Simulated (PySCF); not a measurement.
**C₄H₃F₂ (charge +1): excited-state calculation**

C₄H₃F₂, charge +1, computed with TDA PBE0/def2-SVPD, vertical, gas phase, core orbitals frozen in the response (PySCF 2.14.0).

Some settings of this run were made unusual or wrong on purpose. The geometry comes from this level: GFN2-xTB.

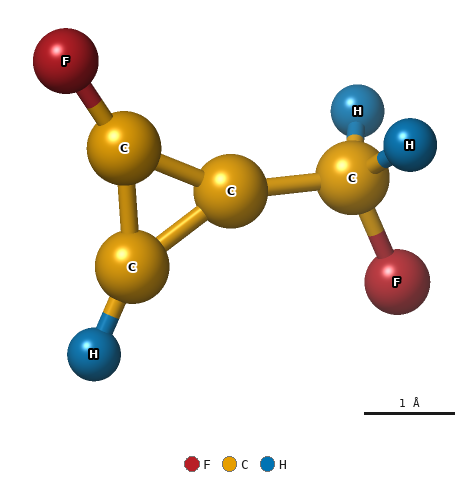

Fig. 1: The structure (ball-and-stick view, seen at a tilt).

Input
```
{"job": {"kind": "uv", "xc": "PBE0", "basis": "def2-SVPD", "nstates": 12, "ntriplets": 0, "tda": true, "grid": 0, "scf": {"guess": "1e", "max_cycle": 70}}, "charge": 1, "multiplicity": 1}
F     -1.853608    -1.027158    -0.567999
C     -1.294647    -0.123220     0.261741
C      0.114935     0.035692     0.001169
C      1.237293    -0.331186    -0.758197
C      1.370986     0.597062     0.237165
F      2.077154     1.394091     0.909441
H     -1.825612     0.839841     0.137529
H     -1.464931    -0.453398     1.304430
H      1.651991    -0.925731    -1.550459
```

The first line tells a small driver script what to run in PySCF; the rest is the geometry in Å.

Launch command:
```bash
OMP_NUM_THREADS=1 python <driver script> task.json out
```

Output
```
final grid: 8376 points
cycle   1  E = -284.9111441031  dE =  3.452e+01  |g| = 8.789e+00  |ddm| = 2.210e+02
cycle   2  E = -280.2166416780  dE =  4.695e+00  |g| = 1.451e+01  |ddm| = 1.900e+02
cycle   3  E = -329.1025963541  dE = -4.889e+01  |g| = 8.235e+00  |ddm| = 4.004e+01
cycle   4  E = -344.9266040444  dE = -1.582e+01  |g| = 5.101e+00  |ddm| = 3.250e+01
cycle   5  E = -339.0523131350  dE =  5.874e+00  |g| = 5.387e+00  |ddm| = 1.176e+01
cycle   6  E = -351.0485315302  dE = -1.200e+01  |g| = 2.688e+00  |ddm| = 1.197e+01
cycle   7  E = -352.4298903126  dE = -1.381e+00  |g| = 1.335e+00  |ddm| = 5.303e+00
cycle   8  E = -352.7877831379  dE = -3.579e-01  |g| = 5.008e-01  |ddm| = 2.074e+00
cycle   9  E = -352.8237932734  dE = -3.601e-02  |g| = 3.059e-01  |ddm| = 8.360e-01
cycle  10  E = -352.8417407986  dE = -1.795e-02  |g| = 1.061e-01  |ddm| = 4.989e-01
cycle  11  E = -352.8436702439  dE = -1.929e-03  |g| = 2.983e-02  |ddm| = 1.302e-01
cycle  12  E = -352.8438680555  dE = -1.978e-04  |g| = 5.049e-03  |ddm| = 4.919e-02
cycle  13  E = -352.8438715837  dE = -3.528e-06  |g| = 2.944e-03  |ddm| = 1.036e-02
cycle  14  E = -352.8438735732  dE = -1.989e-06  |g| = 3.627e-04  |ddm| = 4.472e-03
cycle  15  E = -352.8438736033  dE = -3.009e-08  |g| = 9.886e-05  |ddm| = 6.506e-04
cycle  16  E = -352.8438736059  dE = -2.568e-09  |g| = 1.557e-05  |ddm| = 1.868e-04
cycle  17  E = -352.8438736059  dE = -5.343e-11  |g| = 3.782e-06  |ddm| = 3.377e-05
converged SCF energy = -352.8438736059

Static polarisability (au): isotropic 39.914, principal 27.500 40.903 51.339

Singlet excitations
state   eV       nm        f      main configurations
  1   6.5678    188.8   0.00150   H-1->L 0.93
  2   6.6105    187.6   0.14411   H->L 0.97
  3   7.1741    172.8   0.00001   H-1->L+1 0.74, H-2->L+1 0.21
  4   7.2776    170.4   0.02661   H->L+1 0.98
  5   7.5852    163.5   0.00324   H-2->L 0.83, H-4->L 0.09
  6   8.2237    150.8   0.00020   H-2->L+1 0.75, H-1->L+1 0.16
  7   8.2674    150.0   0.00026   H-4->L 0.78, H-2->L 0.09
  8   8.9837    138.0   0.18399   H-3->L 0.86
  9   9.1723    135.2   0.00155   H->L+2 0.67, H-4->L+1 0.22
 10   9.2750    133.7   0.00097   H-4->L+1 0.71, H->L+2 0.20
 11   9.4583    131.1   0.11973   H-3->L+1 0.74
 12   9.7228    127.5   0.01241   H-1->L+2 0.85
```

Outcome

- outcome: converged
- total energy: −352.843874 hartree
- HOMO: −15.42 eV
- LUMO: −7.84 eV
- mean polarisability: 39.91 a.u.
- lowest excitation: 6.57 eV
- hardware: 1 CPU thread, shared host
- wall time: 6.4 s
- peak memory: 0.67 GiB

Some settings of this run were drawn to be unusual or wrong; see grid = 0. It converged; results that depend on the unusual settings are not reference values.

Hardware used: one thread of Arm Neoverse V1. The machine was shared with other jobs.
